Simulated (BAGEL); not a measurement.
**BH5S (B(H2S)H3): PBE0/aug-cc-pVDZ (density fitting with qzvpp-jkfit)**

Aim: the energy change on altering one bond length of BH5S (B(H2S)H3) at PBE0/aug-cc-pVDZ (density fitting with qzvpp-jkfit), from 2 runs. 

The results are computed with BAGEL 1.2.2.

2 further runs of the same task are left out: 2 set aside as unsound or not needed.

## 1. The system as given

BH5S: 7 atoms, total charge 0, spin state singlet. SMILES: `[H]B([H])([H])<-S`. The shape is that of a GFN2-xTB optimisation.

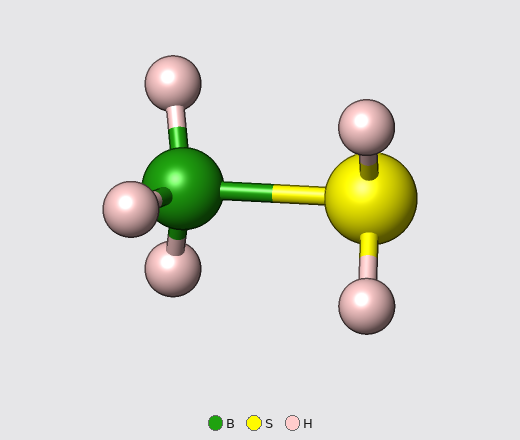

Viewed from a chosen angle; boron green, sulfur yellow, hydrogen pink.

## 2. A single-point energy at PBE0/aug-cc-pVDZ (density fitting with qzvpp-jkfit)

File calc.json:

```json
{ "bagel": [

{
  "title": "molecule",
  "basis": "aug-cc-pvdz.json",
  "df_basis": "qzvpp-jkfit",
  "angstrom": true,
  "geometry": [
    { "atom": "B", "xyz": [       0.127630,      -0.217240,      -0.817090 ] },
    { "atom": "S", "xyz": [       0.134050,      -0.231310,       1.222430 ] },
    { "atom": "H", "xyz": [       0.506250,       1.037510,       1.415020 ] },
    { "atom": "H", "xyz": [      -1.154430,       0.067690,       1.414850 ] },
    { "atom": "H", "xyz": [       1.280190,      -0.216980,      -1.075620 ] },
    { "atom": "H", "xyz": [      -0.453000,       0.779570,      -1.081760 ] },
    { "atom": "H", "xyz": [      -0.440700,      -1.219250,      -1.077830 ] }
  ]
},

{ "title": "ks", "xc_func": "pbe0", "charge": 0 },

{ "title": "print", "file": "orbitals.molden", "orbitals": true }

]}
```

The basis set aug-cc-pVDZ is read from a file made from the Basis Set Exchange's data (not shown).

Run with:

```
$ BAGEL_NUM_THREADS=1 BAGEL calc.json > calc.out
```

What it wrote:

```text
* using 1 threads per process

  ===============================================================
  ===============================================================

  *** Geometry ***

  { "atom" : "B", "xyz" : [      0.241186,     -0.410524,     -1.544076 ] },
  { "atom" : "S", "xyz" : [      0.253318,     -0.437113,      2.310058 ] },
  { "atom" : "H", "xyz" : [      0.956674,      1.960610,      2.674000 ] },
  { "atom" : "H", "xyz" : [     -2.181557,      0.127916,      2.673679 ] },
  { "atom" : "H", "xyz" : [      2.419208,     -0.410033,     -2.032627 ] },
  { "atom" : "H", "xyz" : [     -0.856046,      1.473174,     -2.044230 ] },
  { "atom" : "H", "xyz" : [     -0.832802,     -2.304049,     -2.036804 ] },

  Number of auxiliary basis functions:      293

  Since a DF basis is specified, we compute 2- and 3-index integrals:
    o Being stored without compression. Storage requirement is 0.021 GB

  Number of basis functions:       95
  Number of electrons      :       26

    * METHOD: MOLECULE                             0.11

  *** Kohn-Sham DFT ***

    * Removing 11285 points whose weight is below 1.00e-10
    * Grid points: 93057

  === Nuclear Repulsion ===
    54.1895368053

       - DIIS with orbital gradients will be used.

  === KS iteration (pbe0 / aug-cc-pvdz.json) ===
      0       -401.31447502          0.06678040           0.36
      1       -404.69177453          0.10817297           0.51
      2       -409.46931918          0.09148942           0.44
      3       -424.91138167          0.05220137           0.34
      4       -425.68074130          0.01974033           0.34
      5       -425.58829103          0.02503173           0.45
      6       -425.58247456          0.02552602           0.31
      7       -425.81458248          0.00681856           0.34
      8       -425.83525438          0.00088817           0.33
      9       -425.83548651          0.00030122           0.32
     10       -425.83550910          0.00006978           0.32
     11       -425.83551095          0.00001026           0.31
     12       -425.83551098          0.00000507           0.32
     13       -425.83551100          0.00000060           0.33
     14       -425.83551100          0.00000029           0.33
     15       -425.83551100          0.00000004           0.32
     16       -425.83551100          0.00000001           0.32
     17       -425.83551100          0.00000000           0.31
    * SCF iteration converged.

    * Permanent dipole moment:
           (    0.244591,    -0.416411,    -1.391061) a.u.

    * METHOD: KS                                   6.94

    * METHOD: PRINT                                0.04

  ===============================================================
```

Wall time 7.5 s (1 thread of AMD EPYC 7B13 (Zen 3), shared host); peak memory 0.39 GiB.

## 3. The distorted shape, same level

File dft.json:

```json
{ "bagel" : [

{
  "title" : "molecule",
  "basis" : "aug-cc-pvdz.json",
  "df_basis" : "qzvpp-jkfit",
  "angstrom" : true,
  "geometry" : [
    { "atom" : "B", "xyz" : [    0.122494,   -0.205984,   -2.448664 ] },
    { "atom" : "S", "xyz" : [    0.134050,   -0.231310,    1.222430 ] },
    { "atom" : "H", "xyz" : [    0.506250,    1.037510,    1.415020 ] },
    { "atom" : "H", "xyz" : [   -1.154430,    0.067690,    1.414850 ] },
    { "atom" : "H", "xyz" : [    1.275054,   -0.205724,   -2.707194 ] },
    { "atom" : "H", "xyz" : [   -0.458136,    0.790826,   -2.713334 ] },
    { "atom" : "H", "xyz" : [   -0.445836,   -1.207994,   -2.709404 ] }
  ]
},
{
  "title" : "ks",
  "xc_func" : "pbe0"
},
{
  "title" : "print",
  "file" : "orbitals.molden",
  "orbitals" : true
}

]}
```

The basis set aug-cc-pVDZ is read from a file made from the Basis Set Exchange's data (not shown).

Run with:

```
$ BAGEL_NUM_THREADS=1 BAGEL dft.json > dft.out
```

What it wrote:

```text
* using 1 threads per process

  ===============================================================
  ===============================================================

  *** Geometry ***

  { "atom" : "B", "xyz" : [      0.231480,     -0.389253,     -4.627304 ] },
  { "atom" : "S", "xyz" : [      0.253318,     -0.437113,      2.310058 ] },
  { "atom" : "H", "xyz" : [      0.956674,      1.960610,      2.674000 ] },
  { "atom" : "H", "xyz" : [     -2.181557,      0.127916,      2.673679 ] },
  { "atom" : "H", "xyz" : [      2.409503,     -0.388762,     -5.115855 ] },
  { "atom" : "H", "xyz" : [     -0.865752,      1.494445,     -5.127458 ] },
  { "atom" : "H", "xyz" : [     -0.842508,     -2.282778,     -5.120032 ] },

  Number of auxiliary basis functions:      293

  Since a DF basis is specified, we compute 2- and 3-index integrals:
    o Being stored without compression. Storage requirement is 0.021 GB

  Number of basis functions:       95
  Number of electrons      :       26

    * METHOD: MOLECULE                             0.11

  *** Kohn-Sham DFT ***

    * Removing 9459 points whose weight is below 1.00e-10
    * Grid points: 94883

  === Nuclear Repulsion ===
    40.1963066022

       - DIIS with orbital gradients will be used.

  === KS iteration (pbe0 / aug-cc-pvdz.json) ===
      0       -397.73856727          0.04438148           0.35
      1       -292.27803002          0.15277019           0.38
      2       -368.90965722          0.06018193           0.56
      3       -396.30404957          0.08047991           0.33
      4       -403.24603177          0.07281180           0.33
      5       -403.71824574          0.07421919           0.43
      6       -404.57346552          0.07312445           0.31
      7       -412.78645842          0.05794993           0.34
      8       -410.32317414          0.07208535           0.36
      9       -411.99597991          0.06535078           0.33
     10       -423.91104943          0.04299620           0.30
     11       -424.74748156          0.03567751           0.31
     12       -424.15300179          0.04003878           0.32
     13       -424.36183455          0.03721719           0.32
     14       -424.39547227          0.03891813           0.31
     15       -414.41024862          0.05557492           0.32
     16       -424.42174340          0.03715741           0.31
     17       -424.41006302          0.03664306           0.31
     18       -424.36604513          0.03637252           0.32
     19       -424.57801182          0.03571467           0.33
     20       -424.67903788          0.03883569           0.31
     21       -415.16770910          0.08472439           0.31
     22       -425.69831969          0.01492751           0.32
     23       -425.78243782          0.00655113           0.31
     24       -425.79603505          0.00217009           0.31
     25       -425.79773755          0.00106044           0.31
     26       -425.79829751          0.00021451           0.31
     27       -425.79832198          0.00005626           0.30
     28       -425.79832361          0.00000415           0.31
     29       -425.79832363          0.00000115           0.30
     30       -425.79832363          0.00000046           0.32
     31       -425.79832363          0.00000009           0.33
     32       -425.79832363          0.00000005           0.32
     33       -425.79832363          0.00000001           0.32
    * SCF iteration converged.

    * Permanent dipole moment:
           (    0.212562,    -0.362967,    -0.550744) a.u.

    * METHOD: KS                                  11.88

    * METHOD: PRINT                                0.04

  ===============================================================
```

Wall time 13 s (1 thread of AMD EPYC 7B13 (Zen 3), shared host); peak memory 0.41 GiB.

## 4. Summary of results

At PBE0/aug-cc-pVDZ (density fitting with qzvpp-jkfit):

```
                                                         quantity          value
                                        first shape: total energy  -425.83551 Eh
                                       first shape: dipole moment         3.74 D
                                         first shape: HOMO energy       -8.37 eV
                                         first shape: LUMO energy       -0.71 eV
                                       first shape: HOMO–LUMO gap        7.66 eV
                                    distorted shape: total energy  -425.79832 Eh
                                   distorted shape: dipole moment         1.76 D
                                     distorted shape: HOMO energy       -7.97 eV
                                     distorted shape: LUMO energy       -1.90 eV
                                   distorted shape: HOMO–LUMO gap        6.08 eV
energy change with the B1–S2 bond stretched from 2.040 to 3.671 Å       1.012 eV
```

With the B1–S2 bond stretched from 2.040 to 3.671 Å the energy rises by 1.01 eV (98 kJ/mol). The first shape isn't relaxed at this level, so the change isn't measured from a minimum.
